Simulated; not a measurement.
# Na on Cu(111): change of the work function

How does one ordered layer of Na (fcc site) change the work function of Cu(111), and what dipole does each adsorbate carry?

Method: plane-wave DFT, RPBE, built-in PAW, in the first sound run; inputs show where later runs differ.

### Step 1. Set-up

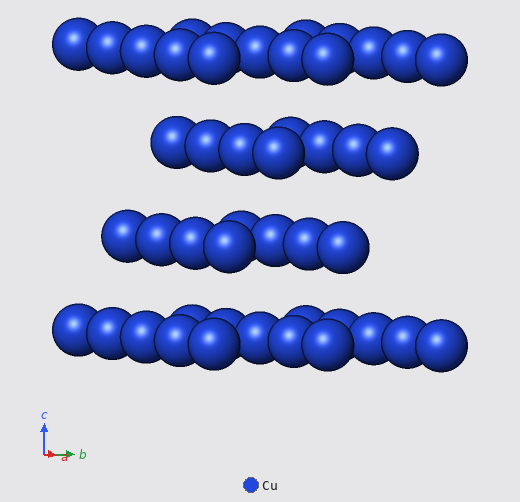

The starting structure, seen from the side, with the c axis up (copper blue). 4×2×1 cells are drawn. Some periodic images of atoms are drawn too.

The cell holds 4 atoms: 4 Cu. Its edges and angles: a = 2.553 Å, b = 2.553 Å, c = 24.253 Å, α = 90.0°, β = 90.0°, γ = 60.0°. Vacuum lies along c.

### Step 2. The clean slab

The bare slab comes first, as the zero from which every change is counted. The two lowest layers are held at bulk places and the upper ones relax. The dipole correction removes the false field that a one-sided slab makes across the periodic vacuum, so each face gets a flat vacuum level of its own.

input.yaml reads:

```yaml
crystal:
  lattice:
    - [2.5526554801, 0.0, 0.0]
    - [1.27632774, 2.2106644929, 0.0]
    - [0.0, 0.0, 24.2527034153]
  atoms:
    - { symbol: Cu, position: [0.0, 0.0, 0.3710926508] }
    - { symbol: Cu, position: [0.3333333333, 0.3333333333, 0.4570308836] }
    - { symbol: Cu, position: [0.6666666667, 0.6666666667, 0.5429691164] }
    - { symbol: Cu, position: [0.0, 0.0, 0.6289073492] }
kpoints:
  mp_grid: { grid: [13, 13, 1] }
hamiltonian:
  xc: rpbe
scf:
  occupations: { method: fermi_dirac, width: 0.1 }
  convergence: { dr2_threshold: 1.0e-08 }
efield:
  axis: 3
  dipole_correction: true
  ramp_position: 0.97
  ramp_width: 0.06
relax:
  f_tol: 0.02
  max_steps: 60
  constraints: [{ sites: [0, 1] }]
output:
  write_potential: true
  write_density: true
  volumetric_format: npy
```

The run is started by

```bash
dft run input.yaml --threads 4 --pin off --max-ram 6144MiB --backend cpu --events-out ev --progress --plain --runs-dir out
```

Numbers of over 12 decimals in the logs are rounded to 6 here.

What it wrote:

```text
Engine: dft, aarch64-unknown-linux-gnu
Pseudopotentials: kind: paw
Pseudopotential: Cu, paw, valence charge 19, recommended cutoff 420 eV (normal), Cu.paw
Functional definition: RPBE
  parameter kappa = 0.804
  parameter beta = 0.066725
  exchange = rpbe_x(kappa = kappa, mu = beta*pi^2/3)
  correlation = pbe_c(beta = beta)
Crystal: 4 atoms, lattice volume = 136.860 Å³
Basis set: ecut = 420 eV, 2739 PW (Γ), exchange–correlation on 36×36×360 points (8 copies of the dense FFT grid, shifted against one another)
Bands: 46, of which v1, the nominal top of the filled ones, is band 38 counted from 1 (37 counted from 0)
Symmetry: 6 space group operations
k-points: 21 of 169 (time reversal used)
Non-local potential: Cu, projectors of the file, l = 0: 3, l = 1: 2, l = 2: 3, l = 3: 1
PAW form: soft (Blöchl's): semilocal exchange-correlation on the pseudo side does not see the compensation charge
PAW frozen core: Cu, regenerated for the run's functional, and the local potential with it (the file was generated under x = pbe(κ = 0.804, μ = 0.219515), c = pbe(β = 0.066725))
PAW one-centre angular grid: Cu, 590 points (default); XC on 64 Gauss nodes
Initial density: superposition of atomic densities (neutral atoms: chi_scale 0, normalization atom), corrected by the library's trained network
Initial wavefunctions: pseudopotential atomic-orbital guess
Functional: x = rpbe, c = pbe(β = 0.066725)
SCF iter   1: F=—  HF=-26520.660581 eV  |F-HF|=—  |Δ(HF+E_count)|=         —  Δρ=5.97e-3  dr2=4.55e-2  ethr=1.77e-3  p=0.000 e·Å  D=5.28e-14 V/Å  ΔV_dip=-0.00 eV  dr2_dipole=6.00e-8  V_vac-E_F(+/−)=4.64/4.65 eV  ⟨swp⟩=8.5  Hψ=4230  notcnv=0  defer=18
efield: sawtooth ramp at fractional position 0.9700 (set: `efield.ramp_position`, or a place that a band, a saddle search or an elastic batch's reference lends), width 0.0600; the density the first Hamiltonian is built on has a dipole p = 0.000 e·Å; the dipole correction subtracts the counter field D = 5.28e-14 V/Å, which shifts the + side's vacuum level by -0.00 eV against the − side's; the planar-averaged density in the ramp window peaks in size at 4.1e-5 e/Å³
preconditioner: auto → LDOS  [metal: Δε(μ)=0.066 eV  Ē_g=8.405 eV  σ=0.100 eV  W_gap=0.16  n_scr=18 (ndim 8)  ℏωp=21.1 eV  f_vac=0.614  D(μ)=1.54/eV (n_scr^D=10)  β→1.0]
SCF iter   2: F=—  HF=-26520.723360 eV  |F-HF|=—  |Δ(HF+E_count)|=   6.28e-2  Δρ=1.88e-2  dr2=2.65e-1  ethr=5.99e-5  p=-0.000 e·Å  D=-2.43e-5 V/Å  ΔV_dip=0.00 eV  dr2_dipole=5.31e-8  V_vac-E_F(+/−)=4.58/4.58 eV  ⟨swp⟩=3.0  Hψ=2407  notcnv=0  defer=32
SCF iter   3: F=—  HF=-26520.659568 eV  |F-HF|=—  |Δ(HF+E_count)|=   6.38e-2  Δρ=1.57e-3  dr2=2.09e-3  ethr=5.99e-5  p=-0.000 e·Å  D=-1.06e-5 V/Å  ΔV_dip=0.00 eV  dr2_dipole=4.95e-8  V_vac-E_F(+/−)=4.66/4.66 eV  ⟨swp⟩=2.3  Hψ=1874  notcnv=0  defer=32
SCF iter   4: F=—  HF=-26520.659084 eV  |F-HF|=—  |Δ(HF+E_count)|=   4.85e-4  Δρ=7.93e-4  dr2=7.03e-4  ethr=2.75e-6  p=0.000 e·Å  D=1.15e-6 V/Å  ΔV_dip=-0.00 eV  dr2_dipole=1.05e-12  V_vac-E_F(+/−)=4.64/4.64 eV  ⟨swp⟩=3.4  Hψ=2226  notcnv=0  defer=32
SCF iter   5: F=—  HF=-26520.659007 eV  |F-HF|=—  |Δ(HF+E_count)|=   7.69e-5  Δρ=4.37e-4  dr2=2.06e-4  ethr=9.25e-7  p=-0.000 e·Å  D=-6.03e-7 V/Å  ΔV_dip=0.00 eV  dr2_dipole=1.81e-11  V_vac-E_F(+/−)=4.65/4.65 eV  ⟨swp⟩=2.0  Hψ=1376  notcnv=0  defer=32
SCF iter   6: F=—  HF=-26520.658992 eV  |F-HF|=—  |Δ(HF+E_count)|=   1.45e-5  Δρ=7.52e-5  dr2=6.89e-6  ethr=2.71e-7  p=-0.000 e·Å  D=-2.71e-7 V/Å  ΔV_dip=0.00 eV  dr2_dipole=1.26e-11  V_vac-E_F(+/−)=4.65/4.65 eV  ⟨swp⟩=2.0  Hψ=1234  notcnv=0  defer=32
SCF iter   7: F=—  HF=-26520.658978 eV  |F-HF|=—  |Δ(HF+E_count)|=   1.45e-5  Δρ=1.67e-5  dr2=1.37e-7  ethr=9.06e-9  p=-0.000 e·Å  D=-1.53e-7 V/Å  ΔV_dip=0.00 eV  dr2_dipole=1.12e-11  V_vac-E_F(+/−)=4.65/4.65 eV  ⟨swp⟩=2.0  Hψ=1419  notcnv=0  defer=29
SCF iter   8: F=-26520.658980 eV  HF=-26520.658980 eV  |F-HF|=3.71e-7  |Δ(HF+E_count)|=   2.34e-6  Δρ=3.68e-6  dr2=9.33e-9  ethr=1.32e-11  p=-0.000 e·Å  D=-5.17e-8 V/Å  ΔV_dip=0.00 eV  dr2_dipole=4.35e-12  V_vac-E_F(+/−)=4.65/4.65 eV  ⟨swp⟩=8.3  Hψ=7436  notcnv=0
SCF 1 converged in 8 iterations: F = -26520.658980 eV  dr2 = 9.33e-9
  greatest PAW one-centre occupation: 1.000 electrons in one spin orbital (limit 2), on the Cu atom at site 3 (counted from 0), in its partial waves of l = 0
relax step   1: F+E_penalty+E_count = -26520.65898031 eV  Δ(F+E_penalty+E_count) = +0.000e0 eV  max|allowed force component| = 1.722e-1 eV/Å  Δτ_max = 0.0000 Å  (8 SCF iters, accepted)
Initial density: handed on by an earlier stage of this run
Initial wavefunctions: those handed on with the density
iter 1 solved again at ethr=7.25e-6 eV; its pass at ethr=3.10e-3 eV (dr2=5.51e-3 eV) is discarded
SCF iter   1: F=—  HF=-26520.667658 eV  |F-HF|=—  |Δ(HF+E_count)|=         —  Δρ=2.84e-3  dr2=5.54e-3  ethr=7.25e-6  p=0.000 e·Å  D=1.76e-6 V/Å  ΔV_dip=-0.00 eV  dr2_dipole=6.94e-5  V_vac-E_F(+/−)=4.65/4.65 eV  ⟨swp⟩=2.6  Hψ=3373  notcnv=0  defer=32
efield: sawtooth ramp at fractional position 0.9700 (set: `efield.ramp_position`, or a place that a band, a saddle search or an elastic batch's reference lends), width 0.0600; the density the first Hamiltonian is built on has a dipole p = 0.000 e·Å; the dipole correction subtracts the counter field D = 1.76e-6 V/Å, which shifts the + side's vacuum level by -0.00 eV against the − side's; the planar-averaged density in the ramp window peaks in size at 2.5e-5 e/Å³
preconditioner: auto → LDOS  [metal: Δε(μ)=0.209 eV  Ē_g=8.442 eV  σ=0.100 eV  W_gap=0.39  n_scr=18 (ndim 8)  ℏωp=21.1 eV  f_vac=0.613  D(μ)=1.60/eV (n_scr^D=10)  β→1.0]
SCF iter   2: F=—  HF=-26520.665790 eV  |F-HF|=—  |Δ(HF+E_count)|=   1.87e-3  Δρ=1.45e-3  dr2=3.76e-3  ethr=7.25e-6  p=0.001 e·Å  D=1.08e-3 V/Å  ΔV_dip=-0.03 eV  dr2_dipole=6.71e-4  V_vac-E_F(+/−)=4.62/4.65 eV  ⟨swp⟩=2.0  Hψ=1694  notcnv=0  defer=32
SCF iter   3: F=—  HF=-26520.665609 eV  |F-HF|=—  |Δ(HF+E_count)|=   1.81e-4  Δρ=1.83e-3  dr2=2.99e-3  ethr=4.94e-6  p=-0.000 e·Å  D=-6.43e-4 V/Å  ΔV_dip=0.02 eV  dr2_dipole=1.16e-4  V_vac-E_F(+/−)=4.67/4.65 eV  ⟨swp⟩=2.0  Hψ=1755  notcnv=0  defer=32
SCF iter   4: F=—  HF=-26520.665107 eV  |F-HF|=—  |Δ(HF+E_count)|=   5.02e-4  Δρ=3.04e-4  dr2=1.43e-4  ethr=3.93e-6  p=-0.000 e·Å  D=-4.24e-4 V/Å  ΔV_dip=0.01 eV  dr2_dipole=1.94e-5  V_vac-E_F(+/−)=4.66/4.65 eV  ⟨swp⟩=2.0  Hψ=1236  notcnv=0  defer=32
SCF iter   5: F=—  HF=-26520.665122 eV  |F-HF|=—  |Δ(HF+E_count)|=   1.49e-5  Δρ=2.49e-4  dr2=6.57e-5  ethr=1.88e-7  p=-0.000 e·Å  D=-3.10e-4 V/Å  ΔV_dip=0.01 eV  dr2_dipole=7.58e-6  V_vac-E_F(+/−)=4.66/4.65 eV  ⟨swp⟩=2.0  Hψ=1382  notcnv=0  defer=32
SCF iter   6: F=—  HF=-26520.665106 eV  |F-HF|=—  |Δ(HF+E_count)|=   1.58e-5  Δρ=5.80e-5  dr2=6.75e-6  ethr=8.64e-8  p=-0.000 e·Å  D=-3.57e-4 V/Å  ΔV_dip=0.01 eV  dr2_dipole=1.66e-6  V_vac-E_F(+/−)=4.66/4.65 eV  ⟨swp⟩=2.0  Hψ=1368  notcnv=0  defer=32
SCF iter   7: F=—  HF=-26520.665098 eV  |F-HF|=—  |Δ(HF+E_count)|=   8.37e-6  Δρ=1.53e-5  dr2=3.66e-7  ethr=8.88e-9  p=-0.000 e·Å  D=-3.65e-4 V/Å  ΔV_dip=0.01 eV  dr2_dipole=7.83e-8  V_vac-E_F(+/−)=4.66/4.65 eV  ⟨swp⟩=2.1  Hψ=1407  notcnv=0  defer=32
SCF iter   8: F=—  HF=-26520.665099 eV  |F-HF|=—  |Δ(HF+E_count)|=   7.37e-7  Δρ=8.37e-6  dr2=9.22e-8  ethr=4.82e-10  p=-0.000 e·Å  D=-3.61e-4 V/Å  ΔV_dip=0.01 eV  dr2_dipole=1.28e-8  V_vac-E_F(+/−)=4.66/4.65 eV  ⟨swp⟩=2.0  Hψ=1399  notcnv=0  defer=32
SCF iter   9: F=-26520.665099 eV  HF=-26520.665099 eV  |F-HF|=7.96e-8  |Δ(HF+E_count)|=   2.04e-7  Δρ=2.06e-6  dr2=4.59e-9  ethr=1.32e-11  p=-0.000 e·Å  D=-3.59e-4 V/Å  ΔV_dip=0.01 eV  dr2_dipole=2.42e-10  V_vac-E_F(+/−)=4.66/4.65 eV  ⟨swp⟩=8.1  Hψ=6978  notcnv=0
SCF 2 converged in 9 iterations: F = -26520.665099 eV  dr2 = 4.59e-9
relax step   2: F+E_penalty+E_count = -26520.66509894 eV  Δ(F+E_penalty+E_count) = -6.119e-3 eV  max|allowed force component| = 1.005e-1 eV/Å  Δτ_max = 0.0395 Å  (9 SCF iters, accepted)
SCF iter   1: F=—  HF=-26520.672778 eV  |F-HF|=—  |Δ(HF+E_count)|=         —  Δρ=3.80e-3  dr2=9.48e-3  ethr=1.32e-4  p=-0.000 e·Å  D=-3.59e-4 V/Å  ΔV_dip=0.01 eV  dr2_dipole=8.19e-5  V_vac-E_F(+/−)=4.66/4.65 eV  ⟨swp⟩=4.7  Hψ=2397  notcnv=0  defer=32
efield: sawtooth ramp at fractional position 0.9700 (set: `efield.ramp_position`, or a place that a band, a saddle search or an elastic batch's reference lends), width 0.0600; the density the first Hamiltonian is built on has a dipole p = -0.000 e·Å; the dipole correction subtracts the counter field D = -3.59e-4 V/Å, which shifts the + side's vacuum level by +0.01 eV against the − side's; the planar-averaged density in the ramp window peaks in size at 1.7e-5 e/Å³
preconditioner: auto → LDOS  [metal: Δε(μ)=0.233 eV  Ē_g=8.408 eV  σ=0.100 eV  W_gap=0.42  n_scr=18 (ndim 8)  ℏωp=21.1 eV  f_vac=0.609  D(μ)=1.61/eV (n_scr^D=10)  β→1.0]
SCF iter   2: F=—  HF=-26520.669810 eV  |F-HF|=—  |Δ(HF+E_count)|=   2.97e-3  Δρ=2.38e-3  dr2=1.03e-2  ethr=1.25e-5  p=0.001 e·Å  D=1.93e-3 V/Å  ΔV_dip=-0.05 eV  dr2_dipole=2.49e-3  V_vac-E_F(+/−)=4.61/4.66 eV  ⟨swp⟩=2.1  Hψ=1934  notcnv=0  defer=32
SCF iter   3: F=—  HF=-26520.669895 eV  |F-HF|=—  |Δ(HF+E_count)|=   8.54e-5  Δρ=3.29e-3  dr2=9.79e-3  ethr=1.25e-5  p=-0.001 e·Å  D=-1.03e-3 V/Å  ΔV_dip=0.02 eV  dr2_dipole=5.50e-4  V_vac-E_F(+/−)=4.68/4.66 eV  ⟨swp⟩=2.0  Hψ=1771  notcnv=0  defer=32
SCF iter   4: F=—  HF=-26520.668196 eV  |F-HF|=—  |Δ(HF+E_count)|=   1.70e-3  Δρ=3.04e-4  dr2=4.86e-4  ethr=1.25e-5  p=-0.000 e·Å  D=-5.65e-4 V/Å  ΔV_dip=0.01 eV  dr2_dipole=1.71e-4  V_vac-E_F(+/−)=4.67/4.65 eV  ⟨swp⟩=2.0  Hψ=1387  notcnv=0  defer=32
SCF iter   5: F=—  HF=-26520.668241 eV  |F-HF|=—  |Δ(HF+E_count)|=   4.49e-5  Δρ=4.60e-4  dr2=2.30e-4  ethr=6.40e-7  p=-0.001 e·Å  D=-6.66e-4 V/Å  ΔV_dip=0.02 eV  dr2_dipole=2.98e-5  V_vac-E_F(+/−)=4.67/4.65 eV  ⟨swp⟩=2.0  Hψ=1391  notcnv=0  defer=32
SCF iter   6: F=—  HF=-26520.668197 eV  |F-HF|=—  |Δ(HF+E_count)|=   4.31e-5  Δρ=1.50e-4  dr2=2.80e-5  ethr=3.02e-7  p=-0.001 e·Å  D=-8.71e-4 V/Å  ΔV_dip=0.02 eV  dr2_dipole=3.74e-6  V_vac-E_F(+/−)=4.67/4.65 eV  ⟨swp⟩=2.0  Hψ=1348  notcnv=0  defer=32
SCF iter   7: F=—  HF=-26520.668198 eV  |F-HF|=—  |Δ(HF+E_count)|=   4.81e-7  Δρ=2.32e-5  dr2=4.39e-7  ethr=3.68e-8  p=-0.001 e·Å  D=-8.89e-4 V/Å  ΔV_dip=0.02 eV  dr2_dipole=1.15e-8  V_vac-E_F(+/−)=4.67/4.65 eV  ⟨swp⟩=2.0  Hψ=1325  notcnv=0  defer=32
SCF iter   8: F=—  HF=-26520.668192 eV  |F-HF|=—  |Δ(HF+E_count)|=   6.14e-6  Δρ=1.41e-5  dr2=2.05e-7  ethr=5.78e-10  p=-0.001 e·Å  D=-8.77e-4 V/Å  ΔV_dip=0.02 eV  dr2_dipole=1.45e-8  V_vac-E_F(+/−)=4.67/4.65 eV  ⟨swp⟩=2.6  Hψ=1850  notcnv=0  defer=32
SCF iter   9: F=—  HF=-26520.668193 eV  |F-HF|=—  |Δ(HF+E_count)|=   9.32e-7  Δρ=4.44e-6  dr2=1.64e-8  ethr=2.70e-10  p=-0.001 e·Å  D=-8.72e-4 V/Å  ΔV_dip=0.02 eV  dr2_dipole=3.17e-10  V_vac-E_F(+/−)=4.67/4.65 eV  ⟨swp⟩=2.1  Hψ=1396  notcnv=0  defer=32
SCF iter  10: F=-26520.668193 eV  HF=-26520.668193 eV  |F-HF|=3.37e-8  |Δ(HF+E_count)|=   3.55e-7  Δρ=2.63e-6  dr2=7.30e-9  ethr=1.32e-11  p=-0.001 e·Å  D=-8.69e-4 V/Å  ΔV_dip=0.02 eV  dr2_dipole=1.90e-10  V_vac-E_F(+/−)=4.67/4.65 eV  ⟨swp⟩=9.5  Hψ=6600  notcnv=0
SCF 3 converged in 10 iterations: F = -26520.668193 eV  dr2 = 7.30e-9
relax step   3: F+E_penalty+E_count = -26520.66819313 eV  Δ(F+E_penalty+E_count) = -3.094e-3 eV  max|allowed force component| = 5.307e-3 eV/Å  Δτ_max = 0.0538 Å  (10 SCF iters, accepted)
NSCF: frozen V_eff on 21 k-points
the band table was solved once a step of the walk had ended and its energy, with any forces and stress, was formed, with the checks that follow a solve (5193 applications of the Hamiltonian). They found nothing against the state; the energy, forces and stress were not computed again (output.eigenvalues in the input reference)
WARN: The input density's exchange-correlation potential varies sharply where the density is thin. Do not read a vacuum level from v_tot or v_xc, or from such a field of the output density. On a cell that repeats whose density bears no net charge and no dipole along the vacuum's axis use v_es (v_loc + v_h of the components); under efield.dipole_correction with no amplitude use v_es + v_field, which holds any external [...]
SCF converged after 10 iterations
Free energy (F): -26520.668193 eV
Harris-Foulkes:  -26520.668193 eV  (|F-HF|=3.37e-8)
Internal energy: -26520.616235 eV  (E = F + TS)
E sigma→0 (E₀):  -26520.642214 eV
Entropy (-TS):   -0.051958 eV (-12.989 meV/atom)
Fermi energy:    2.827075 eV
Dipole field:    D = -0.000846 V/Å  (p = -0.000640 e·Å, saw-weighted, corrected)
Work function:   Φ+ = 4.6691 eV   Φ− = 4.6486 eV
Levels:          The Fermi level and band energies are counted from a zero that moves with the ramp; work functions are not
--- Per-component energies (eV) ---
  E_band       = -2483.728732
  E_kinetic    = 1197.319551
  E_local      = -179143.606834  (includes V_loc(G=0)·N_el)
  E_nonlocal   = 1563.258334
  E_hartree    = 88086.424858
  E_xc         = -355.893483
  E_vxc        = -458.233279  (∫ρ·V_xc dr)
  E_paw        = -6678.089895  (= ΣΔE_a)
  E_vpaw       = -1815.336344  (= ΣTr[D̂ρ^β])
  E_aug_tail   = 0.001203  (compensation charges beyond the density's cutoff)
  E_efield     = 0.000000  (sawtooth field / dipole correction)
  E_vefield    = 0.002313  (∫n·V_field dr)
  E_ewald      = 68810.139075
  E_core_change = -0.169045  (= ΣΔE_core)
  E_smearing   = -0.051958  (= −TS)
  E_closure    = -0.000000  (closes the sum)
  Σ components = -26520.668193   (vs F -26520.668193, Δ=0.00e0)
--- Forces (eV/Å), atoms counted from 1 ---
  atom   1  Cu    -0.00000000     0.00000000    -0.16121045
  atom   2  Cu     0.00000000    -0.00000000     0.15601457
  atom   3  Cu    -0.00000000     0.00000000    -0.00008049
  atom   4  Cu    -0.00000000    -0.00000000     0.00530652
  max |Σ_I F_I| component: 3.02e-5 eV/Å
--- Band table (eV; the first three rows and the last of 21) ---
  k-point 0: bands = [... 34 lower, 0.8785, 1.1880, 1.1880, 1.2893, 1.2893, 1.6456, 2.5772, 6.8683, ... 4 higher]
  k-point 1: bands = [... 34 lower, 0.8876, 0.9829, 1.1041, 1.1845, 1.2903, 2.0228, 3.0519, 7.0219, ... 4 higher]
  k-point 2: bands = [... 34 lower, 0.8169, 0.8778, 1.1743, 1.2925, 1.3021, 2.6594, 4.0445, 7.4828, ... 4 higher]
  k-point 20: bands = [... 34 lower, 1.2100, 1.2561, 5.1247, 6.0149, 7.0767, 7.4492, 7.5929, 8.4894, ... 4 higher]
--- Relaxed structure (3 steps of the walk, 3 accepted, 0 SCFs on fresh bases) ---
  F+E_penalty+E_count = -26520.66819313 eV   max|allowed force component| = 5.307e-3 eV/Å
  atoms:
    - { symbol: Cu, position: [0.0, 0.0, 0.3710926508] }
    - { symbol: Cu, position: [0.333333, 0.333333, 0.4570308836] }
    - { symbol: Cu, position: [0.666667, 0.666667, 0.545055] }
    - { symbol: Cu, position: [4.0559899618606245e-18, 0, 0.632753] }
```

It took 9.5 s on 4 threads of Arm Neoverse V2, shared host; peak memory 0.53 GiB; 36 s of CPU time.

Step by step:

```
step  energy less that of the first step (eV)  largest force component (eV/Å)
   1                                   0.0000                          0.1722
   2                                  -0.0061                          0.1005
   3                                  -0.0092                          0.0053
```

Forces are held to the 6 operations that the run works with; a distortion that breaks them can't arise in this run.

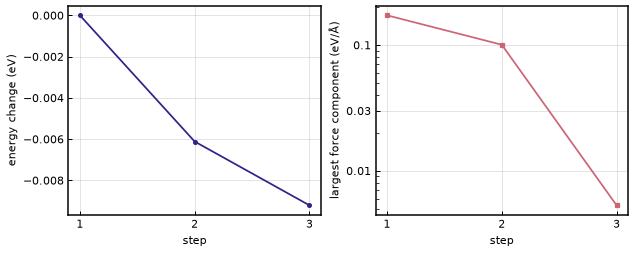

Energy and largest force along the relaxation.

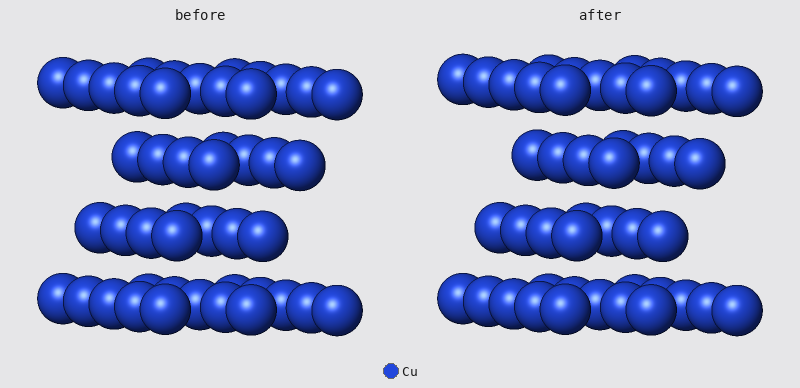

Before and after, at one scale.

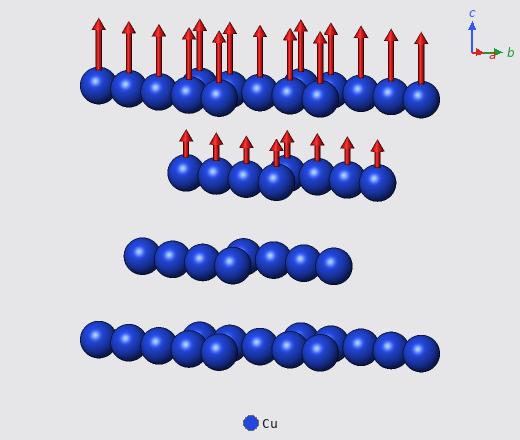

Displacements in the relaxation, exaggerated; the longest in the cell stands for 0.09 Å. 4×2×1 cells are drawn. Some periodic images of atoms are drawn too.

The atoms that moved most (Å):

```
atom     dx     dy     dz  length
 Cu4  0.000  0.000  0.093   0.093
 Cu3  0.000  0.000  0.051   0.051
```

This step gave:

```
energy at zero smearing        : -26520.6422 eV
work function, upper face      : 4.669 eV
work function, lower face      : 4.649 eV
dipole along the normal        : -6.40e-4 e·Å
step between the vacuum levels : 0.02053 eV
```

Running mean over 2.084 Å of the planar mean; the ramp of the sawtooth is left out. Table of electron's electrostatic potential energy less the Fermi level by z:

```
z (Å)  electron's electrostatic potential energy less the Fermi level (eV)
    3                                                                 4.65
    4                                                                 4.65
    5                                                                 4.64
    6                                                                 4.59
    7                                                                 3.97
    8                                                                -2.82
    9                                                                -8.56
   10                                                                -8.82
   11                                                                -8.89
   12                                                                -8.43
   13                                                                -8.80
   14                                                                -8.47
   15                                                                -8.57
   16                                                                -6.05
   17                                                                 2.89
   18                                                                 4.54
   19                                                                 4.66
   20                                                                 4.67
   21                                                                 4.67
```

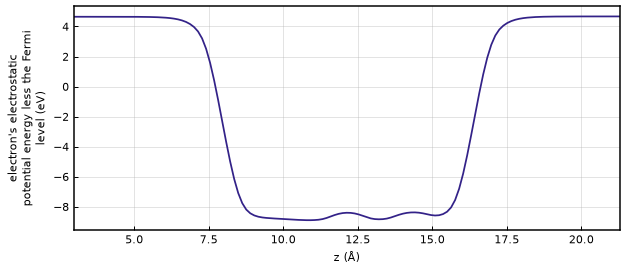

Electron's electrostatic potential energy less the Fermi level, plotted against z.

The relaxation took 3 steps and lowered the energy by 0.0092 eV; the largest force on the free atoms ends at 0.0053 eV/Å.

The work function of the upper face is 4.67 eV.

(Continued in part 2 of 4.)

[Logs are printed without paths, hosts, clocks, repeated set-up lines and the standing remarks that a program may print on its own settings, such as how far it seeks lower states.]

[Hosts, paths, dates, database ids (printed as entryN), source tags and the programs' standing remarks are cut or masked in the printed files.]

[Maps of the electrostatic potential energy from the program leave out the sawtooth potential of an applied field or a dipole correction, so their vacuum need not be flat; planar profiles and work functions include it.]
